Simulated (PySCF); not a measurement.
# C₃H₁₁BO₂Si₂: what the fields show

```yaml
atoms:
  - { symbol: B, position_ang: [-2.2801, 1.3834, -0.2915] }
  - { symbol: C, position_ang: [-1.4727, 0.9163, 0.9398] }
  - { symbol: Si, position_ang: [-0.1108, -0.2117, 0.2132] }
  - { symbol: C, position_ang: [-0.7608, -1.8139, -0.5709] }
  - { symbol: C, position_ang: [1.2948, -0.5517, 1.4986] }
  - { symbol: O, position_ang: [2.4978, -0.0614, 0.9302] }
  - { symbol: Si, position_ang: [2.4326, 0.6955, -0.5043] }
  - { symbol: O, position_ang: [0.8265, 0.5831, -0.8607] }
  - { symbol: H, position_ang: [-2.0601, 2.4125, -0.7987] }
  - { symbol: H, position_ang: [-3.1085, 0.6860, -0.7361] }
  - { symbol: H, position_ang: [-1.0005, 1.7169, 1.5049] }
  - { symbol: H, position_ang: [-2.0345, 0.2928, 1.6309] }
  - { symbol: H, position_ang: [-1.3322, -1.5861, -1.4654] }
  - { symbol: H, position_ang: [0.0445, -2.4855, -0.8547] }
  - { symbol: H, position_ang: [-1.4171, -2.3463, 0.1098] }
  - { symbol: H, position_ang: [1.4389, -1.6146, 1.7058] }
  - { symbol: H, position_ang: [1.1539, -0.0485, 2.4590] }
  - { symbol: H, position_ang: [2.7313, 2.1107, -0.3755] }
  - { symbol: H, position_ang: [3.1470, -0.0683, -1.5117] }
```

Geometry: GFN2-xTB.

Method: PySCF, PBE0/pcSseg-1, SCF density, gas phase, non-relativistic.

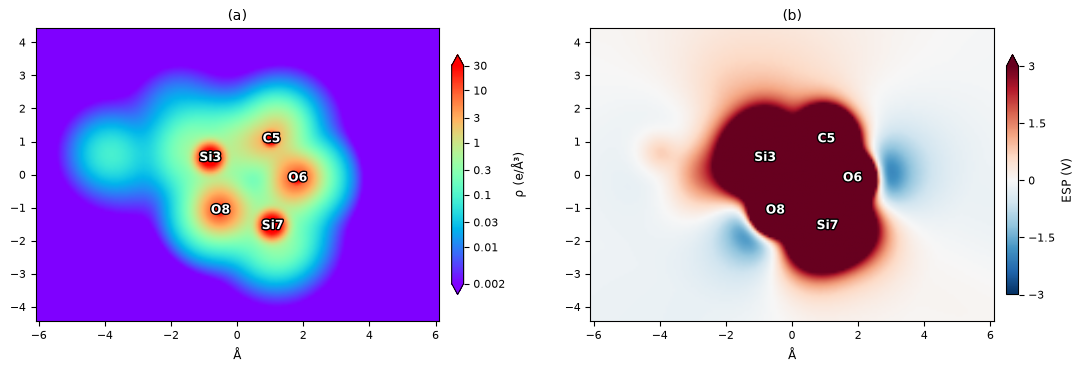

Figure 1. (a) total electron density; (b) electrostatic potential on the plane of atoms Si3, C5 and O6.

### What does the map show?

The plane passes through Si, C and O nuclei. C–O (1.42 Å): ρ is about 2 e/Å³ halfway, with its minimum of 1.7 e/Å³ about 0.5 Å from C. Si–O (1.62 Å): ρ is about 1.2 e/Å³ halfway. In this plane, outside the dense part of the molecule, the potential is most negative (−1.9 V) near O6.

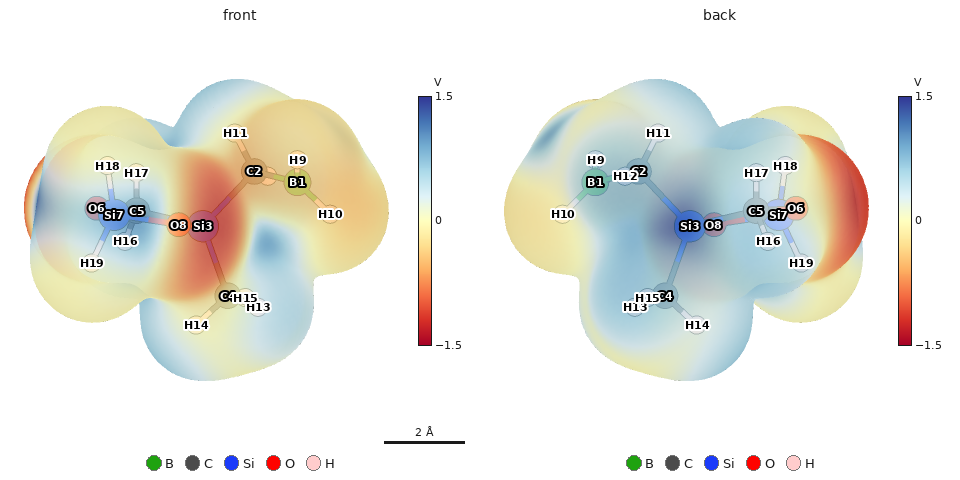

Figure 2. The electrostatic potential painted on the density surface at 0.001 e/bohr³, seen from the front and from behind; the colour scale runs from red (negative) to blue (positive).

### Describe the electrostatic potential map.

The most negative region (about −1.2 V) lies over O6, the most positive (about +1.1 V) over Si3 and Si7. O6 is a likely acceptor of a hydrogen bond.

### What dipole moment does the calculation give?

Its dipole moment is 1.54 D.

Time and hardware: the PBE0/pcSseg-1 NMR shielding run behind this (19 atoms in its input) took 2.5 min on one thread of Intel Xeon at 2.5 GHz, with a peak memory of 0.93 GiB. The host was shared with other jobs.
